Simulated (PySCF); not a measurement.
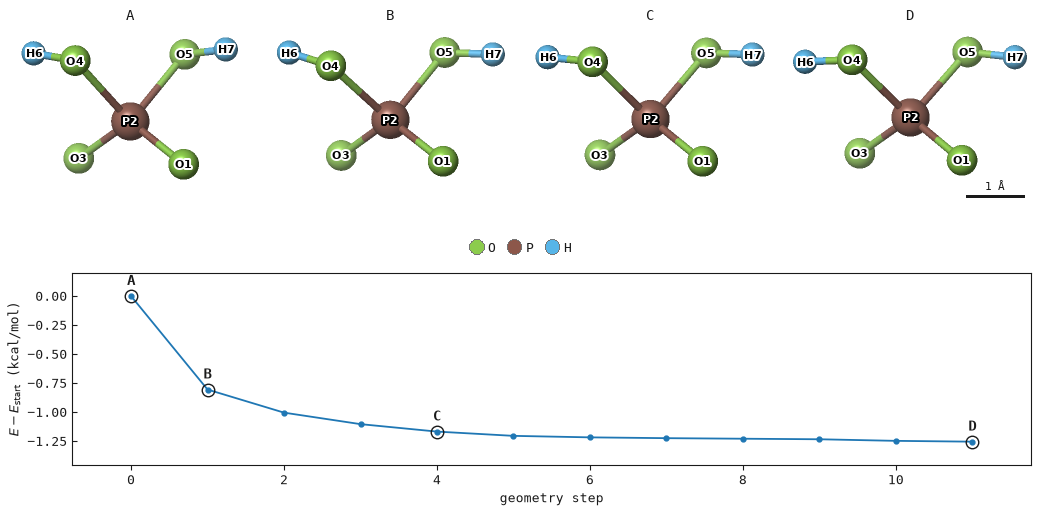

Frames of a relaxation of PH2O4 (charge −1), marked on the history of the run. Style: ball-and-stick. Shown face on.

The start comes from GFN2-xTB. Its atoms were then displaced at random by about 0.01 Å.

The calculation used PBE0-D3(BJ)/def2-SVP geometry optimisation, gas phase (PySCF 2.14.0, density-fitted response routines). 

Question: What happens along the run?

Answer: The atom that moves furthest after the best rigid fit is H7 (0.24 Å). Largest moves by element: H 0.24 Å, O 0.09 Å, P 0.07 Å. Near-neighbour distances that change, for instance: P2–O4 1.693 → 1.672 Å, O1–P2 1.492 → 1.501 Å, P2–O5 1.677 → 1.672 Å, O4–H6 0.959 → 0.964 Å. Bond angles that change, for instance: P2–O4–H6 98.8° → 102.1°, O4–P2–O5 97.6° → 100.7°, P2–O5–H7 99.8° → 102.1°. Over 11 geometry steps the energy falls by 1.25 kcal/mol. From step 0 to 1: H7 moves most (0.20 Å), energy −0.81 kcal/mol. From step 1 to 4: H6 moves most (0.08 Å), energy −0.36 kcal/mol. From step 4 to 11: H6 moves most (0.09 Å), energy −0.09 kcal/mol.

```csv
step,"E − E(0), kcal/mol"
0,0.00
1,-0.81
2,-1.00
3,-1.10
4,-1.17
5,-1.20
6,-1.22
7,-1.22
8,-1.23
9,-1.23
10,-1.25
11,-1.25
```

Limits of the set-up: the basis has no diffuse functions, which an anion needs.

Time and hardware: the PBE0-D3(BJ)/def2-SVP geometry optimisation behind this (7 atoms in its input) took 69 s of wall time on one thread of Intel Xeon at 2.5 GHz, with a peak memory of 0.37 GiB. The host was shared with other jobs.
